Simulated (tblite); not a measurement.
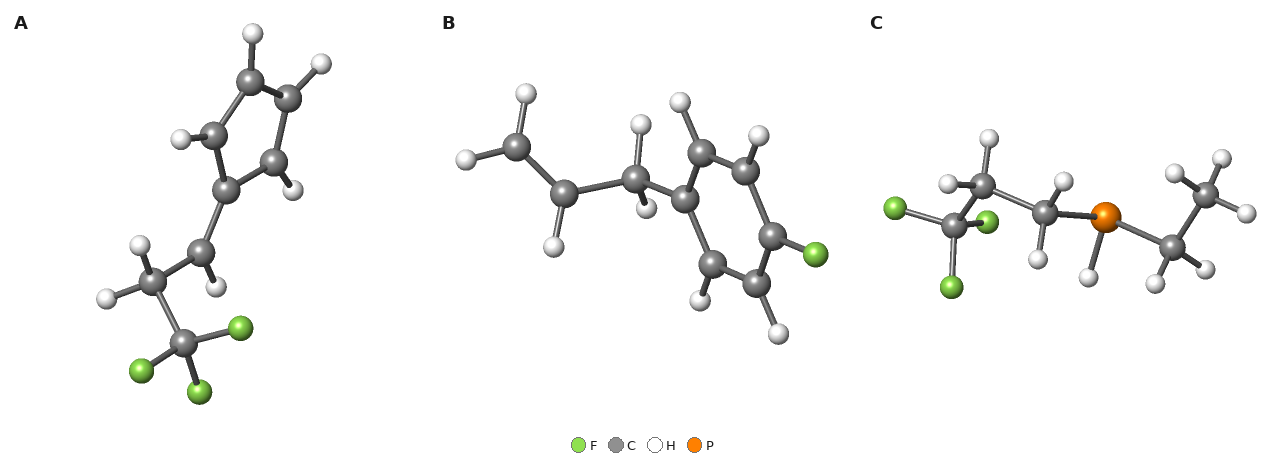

Figure made from data computed with tblite.

```xyz
19
charge 0, multiplicity 1
C     3.1400   -0.3540    0.4504
C     2.2030    0.3273   -0.1799
C     1.2069   -0.2761   -1.1277
C    -0.1818   -0.0940   -0.5744
C    -0.9318    1.0319   -0.8908
C    -2.1934    1.2194   -0.3551
C    -2.6966    0.2637    0.5073
F    -3.9306    0.4347    1.0312
C    -1.9714   -0.8626    0.8490
C    -0.7120   -1.0310    0.3040
H     3.2652   -1.4152    0.3077
H     3.8281    0.1174    1.1313
H     2.0928    1.3914   -0.0164
H     1.2854    0.2244   -2.0963
H     1.4230   -1.3370   -1.2613
H    -0.5291    1.7711   -1.5680
H    -2.7837    2.0891   -0.5967
H    -2.3912   -1.5868    1.5291
H    -0.1326   -1.9042    0.5644
```

Which panel shows the molecule in this file?

B. The file holds C9H9F, `C=CCc1ccc(F)cc1`.

Cost: 3 timed runs behind this (inputs of 18 to 19 atoms) took 0.59 to 1.1 s of wall time each, on one thread of various Arm Neoverse and Intel Xeon processors. The hosts were shared with other jobs.
